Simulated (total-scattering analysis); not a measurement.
# Pair distribution function of glassy 82Ta₂O₅–18SiO₂ (mol %)

The sample is glassy 82Ta₂O₅–18SiO₂ (mol %) at 300 K, 69 atoms in a periodic box. The method: ab initio molecular dynamics, DFT, PBE, plane waves, PAW, Langevin thermostat, no spin, fixed volume, run in the unnamed code. The density is 6.75 g/cm³. All curves are averages over 1.7 ps. Such a short run of a small cell gives bond lengths well, but not slow rearrangements or the number of rare bonds. How it was made: atoms packed at random with minimum distances, then run at 3000, 1860 and 990 K in turn at this level with a cheaper basis. A quench of picoseconds leaves more of the melt's disorder than a real glass has.

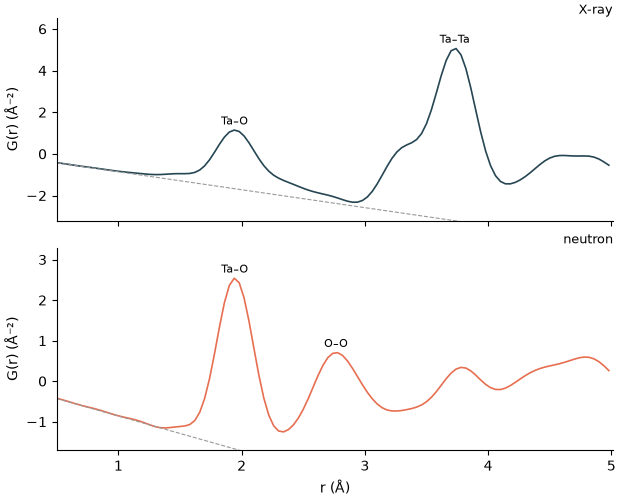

In the X-ray curve the peak at 1.94 Å comes mainly from Ta–O pairs and that at 3.73 Å from Ta–Ta pairs. In the neutron curve the peak at 1.94 Å comes mainly from Ta–O pairs and that at 2.77 Å from O–O pairs. X-rays bring out Ta–Ta (57 % of their weight at Q = 0, 9 % for neutrons), neutrons O–O (46 % against 5 %). At small r no two atoms meet, and G(r) follows −4πρ₀r (dashed) with ρ₀ = 0.0685 atoms per Å³. Measured curves are checked by that slope. The curves include the broadening of a measurement up to Q = 20 Å⁻¹ with a Lorch window.

Values given without a source come from calculations.

The run (unnamed code, dynamics of 1500 steps, PBE, Ta18Si2O49, 69 atoms, k-mesh 1×1×1, cutoff 420 eV) took 6.6 min on 1 × NVIDIA GB200 (shared by up to 3 runs) with 16 threads of Arm Neoverse V2, shared host.
